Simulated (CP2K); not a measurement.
# NH (imidogen): UHF/aug-cc-pVTZ

What is the vertical electron affinity of NH (imidogen) at UHF/aug-cc-pVTZ? 

The calculation is run with CP2K 2026.2.

1 further run of the same task is left out (set aside as unsound or not needed).

### 1 Starting point

The species is NH (2 atoms), meant as a triplet with charge 0. As SMILES, `[NH]`. Geometry: the measured bond length.

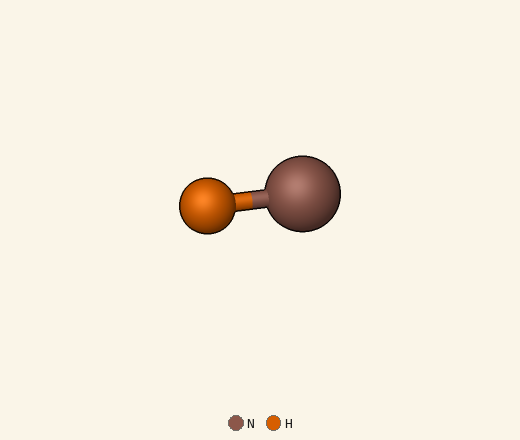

The structure, seen from a chosen angle (nitrogen brown, hydrogen orange).

### 2 A single-point energy at UHF/aug-cc-pVTZ

The input, molecule.xyz:

```xyz
2

N      0.000000     0.000000     0.000000
H      0.000000     0.000000     1.036210
```

The input, job.inp:

```
&GLOBAL
  PROJECT_NAME job
  RUN_TYPE ENERGY
  PRINT_LEVEL MEDIUM
&END GLOBAL

&FORCE_EVAL
  METHOD QS
  &DFT
    BASIS_SET_FILE_NAME ./aug_cc_pvtz.basis
    POTENTIAL_FILE_NAME POTENTIAL
    MULTIPLICITY 3
    SPIN_POLARIZED T
    &QS
      METHOD GAPW
      EPS_DEFAULT 1.0E-10
    &END QS
    # real-space grids
    &MGRID
      CUTOFF 280
      REL_CUTOFF 50
      NGRIDS 4
    &END MGRID
    &POISSON
      PERIODIC NONE
      POISSON_SOLVER WAVELET
    &END POISSON
    # self-consistent field
    &SCF
      SCF_GUESS ATOMIC
      EPS_SCF 1.0E-06
      MAX_SCF 50
      &OT
        MINIMIZER DIIS
        PRECONDITIONER FULL_ALL
      &END OT
      &OUTER_SCF
        EPS_SCF 1.0E-06
        MAX_SCF 8
      &END OUTER_SCF
    &END SCF
    &XC
      &XC_FUNCTIONAL NONE
      &END XC_FUNCTIONAL
      # exact exchange
      &HF
        FRACTION 1
        &SCREENING
          EPS_SCHWARZ 1.0E-10
        &END SCREENING
        &MEMORY
          MAX_MEMORY 1050
        &END MEMORY
      &END HF
    &END XC
    &PRINT
      &MOMENTS
        PERIODIC F
        REFERENCE COM
        MAX_MOMENT 1
      &END MOMENTS
      &MO_CUBES
        NLUMO 1
        NHOMO -1
        WRITE_CUBE F
      &END MO_CUBES
      &LOWDIN ON
      &END LOWDIN
      &HIRSHFELD OFF
      &END HIRSHFELD
      &MO_MOLDEN ON
        NDIGITS 8
        NLUMO 1
      &END MO_MOLDEN
    &END PRINT
  &END DFT
  # atoms, cell and kinds
  &SUBSYS
    # box in angstrom
    &CELL
      ABC 12.6 12.6 12.6
      PERIODIC NONE
    &END CELL
    &TOPOLOGY
      COORD_FILE_NAME molecule.xyz
      COORD_FILE_FORMAT XYZ
      &CENTER_COORDINATES
      &END CENTER_COORDINATES
    &END TOPOLOGY
    &KIND N
      BASIS_SET aug-cc-pVTZ
      POTENTIAL ALL
      LEBEDEV_GRID 194
      RADIAL_GRID 100
    &END KIND
    &KIND H
      BASIS_SET aug-cc-pVTZ
      POTENTIAL ALL
      LEBEDEV_GRID 194
      RADIAL_GRID 100
    &END KIND
  &END SUBSYS
&END FORCE_EVAL
```

Started as:

```bash
OMP_NUM_THREADS=1 cp2k.psmp job.inp > job.out
```

Standard output, cut to the lines that bear on the results:

```text
CP2K| version string:                                       CP2K version 2026.2
[...]
 GLOBAL| Method name                                                        CP2K
[...]
 GLOBAL| Run type                                                         ENERGY
[...]
 DFT| Spin unrestricted (spin-polarized) Kohn-Sham calculation               UKS
 DFT| Multiplicity                                                             3
[...]
 DFT| Charge                                                                   0
[...]
 QS| Method:                                                                GAPW
[...]
 QS| Density cutoff [a.u.]:                                                140.0
[...]
 QS| Relative density cutoff [a.u.]:                                        25.0
[...]
                             - Atoms:                                          2
[...]
                             - Spherical basis functions:                     69
[...]
 Number of electrons:                                                          5
[...]
     1 OT DIIS     0.15E+00    4.1     0.28871424       -48.4544903547 -4.85E+01
[...]
    40 OT DIIS     0.15E+00    1.4     0.00000093       -54.9825426674 -2.82E-10
  *** SCF run converged in    40 steps ***
[...]
  Overlap energy of the core charge distribution:               0.00000009147421
  Self energy of the core charge distribution:                -49.21005070205399
  Core Hamiltonian energy:                                     -7.11884174054816
  Hartree energy:                                              17.12614080971332
  Exchange-correlation energy:                                  0.00000000000000
  Hartree-Fock Exchange energy:                                -6.93863440660025
[...]
 WARNING : did not converge in ot_eigensolver
 number of iterations          299  exceeded maximum
 current gradient / target gradient   1.0312927149422970E-003  /    1.0000000000000001E-005
[...]
 WARNING : did not converge in ot_eigensolver
 number of iterations          299  exceeded maximum
 current gradient / target gradient   6.2904749196513159E-004  /    1.0000000000000001E-005
[...]
                     Mulliken Population Analysis
 #  Atom  Element  Kind  Atomic population (alpha,beta) Net charge  Spin moment
       1     N        1         4.662901     2.608973    -0.271874     2.053927
       2     H        2         0.337099     0.391027     0.271874    -0.053927
 # Total charge and spin        5.000000     3.000000    -0.000000     2.000000
[...]
  Dipole moment [Debye]
    X= -0.4307006E-04 Y= -0.1640161E-04 Z=  0.1635656E+01  Total=      1.6356561
[...]
 WARNING : did not converge in ot_eigensolver
 number of iterations          299  exceeded maximum
 current gradient / target gradient   1.0312830548166369E-003  /    1.0000000000000001E-005
[...]
 WARNING : did not converge in ot_eigensolver
 number of iterations          299  exceeded maximum
 current gradient / target gradient   6.2905521526024192E-004  /    1.0000000000000001E-005
[...]
 HOMO - LUMO gap [eV] :   14.740662
 ENERGY| Total FORCE_EVAL ( QS ) energy [hartree]            -54.982542667376819
[...]
```

It took 64 s on 1 thread of Arm Neoverse V1, shared host; peak memory 0.8 GiB.

### 3 The doublet anion, same level

The input, molecule.inp:

```
&GLOBAL
   PROJECT molecule
   RUN_TYPE ENERGY
   PRINT_LEVEL MEDIUM
&END GLOBAL

&FORCE_EVAL
   METHOD QUICKSTEP
   &DFT
      BASIS_SET_FILE_NAME ./aug_cc_pvtz.basis
      POTENTIAL_FILE_NAME POTENTIAL
      CHARGE -1
      MULTIPLICITY 2
      UNRESTRICTED_KOHN_SHAM T
      &QS
         METHOD GAPW
         EPS_DEFAULT 1.0E-10
      &END QS
      &MGRID
         CUTOFF 280
         REL_CUTOFF 50
         NGRIDS 4
      &END MGRID
      ! isolated system
      &POISSON
         PERIODIC NONE
         POISSON_SOLVER WAVELET
      &END POISSON
      ! SCF settings
      &SCF
         SCF_GUESS ATOMIC
         EPS_SCF 1.0E-06
         MAX_SCF 40
         &OT ON
            MINIMIZER DIIS
            PRECONDITIONER FULL_ALL
         &END OT
         &OUTER_SCF
            EPS_SCF 1.0E-06
            MAX_SCF 5
         &END OUTER_SCF
      &END SCF
      &XC
         &XC_FUNCTIONAL NONE
         &END XC_FUNCTIONAL
         &HF
            FRACTION 1
            &SCREENING
               EPS_SCHWARZ 1.0E-10
               SCREEN_ON_INITIAL_P F
            &END SCREENING
            &INTERACTION_POTENTIAL
               POTENTIAL_TYPE COULOMB
            &END INTERACTION_POTENTIAL
            &MEMORY
               MAX_MEMORY 1050
            &END MEMORY
         &END HF
      &END XC
      &PRINT
         &MOMENTS
            PERIODIC F
            REFERENCE COM
            MAX_MOMENT 1
         &END MOMENTS
         &MO_CUBES
            NLUMO 5
            NHOMO -1
            WRITE_CUBE F
         &END MO_CUBES
         &LOWDIN ON
         &END LOWDIN
         &HIRSHFELD OFF
         &END HIRSHFELD
         &MO_MOLDEN ON
            NDIGITS 8
            NLUMO 5
         &END MO_MOLDEN
      &END PRINT
   &END DFT
   &SUBSYS
      ! box in angstrom
      &CELL
         ABC [angstrom] 12.6 12.6 12.6
         PERIODIC NONE
      &END CELL
      &COORD
         N      0.000000     0.000000     0.000000
         H      0.000000     0.000000     1.036210
      &END COORD
      &TOPOLOGY
         &CENTER_COORDINATES
         &END CENTER_COORDINATES
      &END TOPOLOGY
      &KIND N
         BASIS_SET aug-cc-pVTZ
         POTENTIAL ALL
         LEBEDEV_GRID 194
         RADIAL_GRID 100
      &END KIND
      &KIND H
         BASIS_SET aug-cc-pVTZ
         POTENTIAL ALL
         LEBEDEV_GRID 194
         RADIAL_GRID 100
      &END KIND
   &END SUBSYS
&END FORCE_EVAL
```

Started as:

```bash
OMP_NUM_THREADS=1 cp2k.psmp -i molecule.inp > molecule.out 2>&1
```

Standard output, cut to the lines that bear on the results:

```text
CP2K| version string:                                       CP2K version 2026.2
[...]
 GLOBAL| Method name                                                        CP2K
[...]
 GLOBAL| Run type                                                         ENERGY
[...]
 DFT| Spin unrestricted (spin-polarized) Kohn-Sham calculation               UKS
 DFT| Multiplicity                                                             2
[...]
 DFT| Charge                                                                  -1
[...]
 QS| Method:                                                                GAPW
[...]
 QS| Density cutoff [a.u.]:                                                140.0
[...]
 QS| Relative density cutoff [a.u.]:                                        25.0
[...]
                             - Atoms:                                          2
[...]
                             - Spherical basis functions:                     69
[...]
 Number of electrons:                                                          5
[...]
     1 OT DIIS     0.15E+00    4.1     0.19505734       -50.1584548283 -5.02E+01
[...]
     5 OT DIIS     0.15E+00    1.4     0.00000079       -54.9287284984 -1.36E-09
  *** SCF run converged in     5 steps ***
[...]
  Overlap energy of the core charge distribution:               0.00000009147421
  Self energy of the core charge distribution:                -49.21005070205399
  Core Hamiltonian energy:                                     -7.05577342323513
  Hartree energy:                                              17.21580974154761
  Exchange-correlation energy:                                  0.00000000000000
  Hartree-Fock Exchange energy:                                -7.06123033069867
[...]
                     Mulliken Population Analysis
 #  Atom  Element  Kind  Atomic population (alpha,beta) Net charge  Spin moment
       1     N        1         4.583558     3.552368    -1.135926     1.031190
       2     H        2         0.416442     0.447632     0.135926    -0.031190
 # Total charge and spin        5.000000     4.000000    -1.000000     1.000000
[...]
  Dipole moment [Debye]
    X= -0.6582527E-05 Y= -0.2870797E-03 Z=  0.1277696E+01  Total=      1.2776961
[...]
 HOMO - LUMO gap [eV] :    4.781761
 ENERGY| Total FORCE_EVAL ( QS ) energy [hartree]            -54.928728498360599
[...]
```

Wall time 71 s (1 thread of Arm Neoverse V1, shared host); peak memory 0.8 GiB.

### 4 Summary of results

Level: UHF/aug-cc-pVTZ.

| quantity | value |
| --- | --- |
| triplet NH: total energy | -54.98254 Eh |
| triplet NH: dipole moment | 1.64 D |
| triplet NH: HOMO energy (highest over α and β) | -13.83 eV |
| triplet NH: LUMO energy (lowest over α and β) | 0.84 eV |
| triplet NH: ⟨S²⟩ | 2.017 |
| doublet anion: total energy | -54.92873 Eh |
| doublet anion: HOMO energy (highest over α and β) | -0.10 eV |
| doublet anion: LUMO energy (lowest over α and β) | 4.68 eV |
| doublet anion: ⟨S²⟩ | 0.811 |
| vertical electron affinity (to the doublet anion) | -1.464 eV |

What this shows: The anion lies 1.46 eV (141 kJ/mol) above the neutral: the electron isn't bound at this level, and such a value depends on the basis. Hartree–Fock misses the correlation that binds many anions.
